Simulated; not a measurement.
# SnO2 monolayer (2H): optical mode 4 E' single part against strain, fitted and tested on a withheld row

System: SnO2 monolayer (2H), 1 Sn and 2 O in the cell.

Method: DFT PBE, scalar-relativistic, plane waves, PAW; PAW set soft_1. Settings shared by all rows: cutoff 420 eV. The width is clamped, so the contraction across the strain that a free sheet shows is left out. These are harmonic frequencies at zero temperature: anharmonic shifts, linewidths and thermal expansion are left out. Spin-orbit coupling is left out, which can matter for the heavy elements here. The starting cell was built on a prototype and not taken from a measurement. Only the zone centre was solved, so an instability at another wavevector cannot show here. In a sheet the LO-TO splitting vanishes at the zone centre, so no such term is missing here.

Optical modes are counted from below at rest and tracked from member to member by their patterns, and modes that stay within 0.3 cm⁻¹ of each other stand once; imaginary frequencies occur in the series; the cell is clamped and the atoms are relaxed.

Results; the value marked ? is withheld:

```csv
strain (%),optical mode 4 E' single part (cm⁻¹)
-3,340.02
-2,334.70
-1,329.65
0,?
1,320.47
2,316.39
3,312.70
4,309.43
5,306.75
```

**Question.** Choose a law, fit it, and give the withheld optical mode 4 E' single part (strain = 0 %).

**Law.** A mode that keeps its pattern shifts smoothly with strain, linearly at first; a cubic holds the slope and its change. In symbols, ω = c0 + c1 x + c2 x² + c3 x³, x in %, with optical mode 4 E' single part in cm⁻¹.

**Fit.** Least squares on 8 rows gives c0 = 324.895, c1 = -4.6121, c2 = 0.16204 and c3 = 0.0067419.

```csv
strain (%),computed,fit,computed − fit
-3,340.02,340.008,0.012
-2,334.70,334.713,-0.013
-1,329.65,329.662,-0.012
1,320.47,320.452,0.018
2,316.39,316.373,0.017
3,312.70,312.699,0.001
4,309.43,309.471,-0.041
5,306.75,306.728,0.022
```

At zero strain the mode shifts by -4.61 cm⁻¹, or -1.42 %, for each percent of strain.

**Prediction.** At strain = 0 % the law predicts 324.895 cm⁻¹. The computed value is 324.90 cm⁻¹, within one unit of its last digit of the prediction. The row lies between fitted rows, so this is an interpolation. The miss is of the size of the rounding of the printed values.

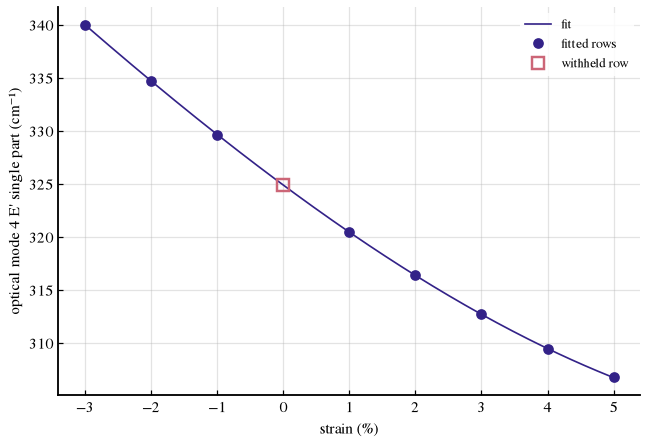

The rows, the fitted law and the withheld row.

Wall times in the study that this comes from, which may hold more runs than are used here (PBE, SnO2, 3 atoms, cutoff 420 eV), all on 4 threads of Arm Neoverse V1, shared host:

| run | k-mesh | runs | wall time |
| --- | --- | --- | --- |
| cell relaxation | 15×15×1 | 1 | 37 s |
| cell relaxation | 12×12×1 | 2 | 6.3 to 9.5 s each |
| DFPT phonons | 12×12×1 | 9 | 36 to 50 s each |
| relaxation of atoms | 12×12×1 | 8 | 18 to 24 s each |

[Logs are printed without paths, hosts, clocks, repeated set-up lines and the standing remarks that a program may print on its own settings, such as how far it seeks lower states.]

[Hosts, paths, dates, database ids (printed as entryN), source tags and the programs' standing remarks are cut or masked in the printed files.]
